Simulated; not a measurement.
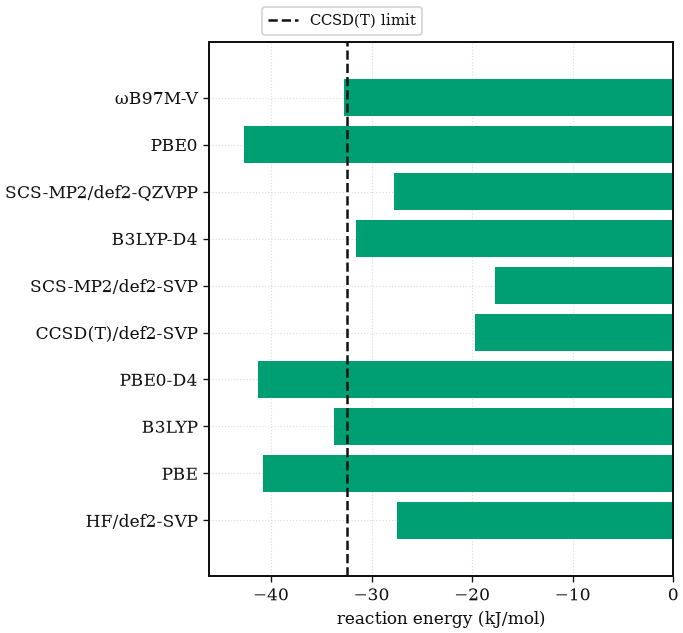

Electronic reaction energy of C₂H₈GeO (CC[O][GeH3]) + H₂Se ([SeH2]) → GeH₄Se ([GeH3][SeH]) + C₂H₆O (CCO) (SMILES in brackets) at several levels (functionals in def2-TZVPP unless a basis is named), isolated molecules at PBE0-D4 triple-zeta geometries, minima by their frequencies, no zero-point or thermal terms. The line is frozen-core CCSD(T) at the basis limit (MP2 extrapolated from triple and quadruple zeta, plus CCSD(T) less MP2 in a smaller set). No dispersion term is added to PBE0, B3LYP and PBE. The distance of SCS-MP2/def2-QZVPP, SCS-MP2/def2-SVP, CCSD(T)/def2-SVP and HF/def2-SVP to the limit includes basis error. The limit lies 4.1 kJ/mol from CCSD(T)/def2-TZVPP, so the line itself is uncertain by a part of that.

Question: What range do the values span, the line included?

Answer: From −42.7 kJ/mol (PBE0) to −17.7 kJ/mol (SCS-MP2/def2-SVP).

Question: Which level comes closest to the line (CCSD(T) limit), and which misses most?

Answer: Closest ωB97M-V (−32.7 kJ/mol), against −32.4 kJ/mol; farthest SCS-MP2/def2-SVP (−17.7 kJ/mol).

Note: no scalar relativity up to krypton; outer-core shells are correlated without core-valence functions, which makes the correlated values less sure; one conformer of each flexible molecule.
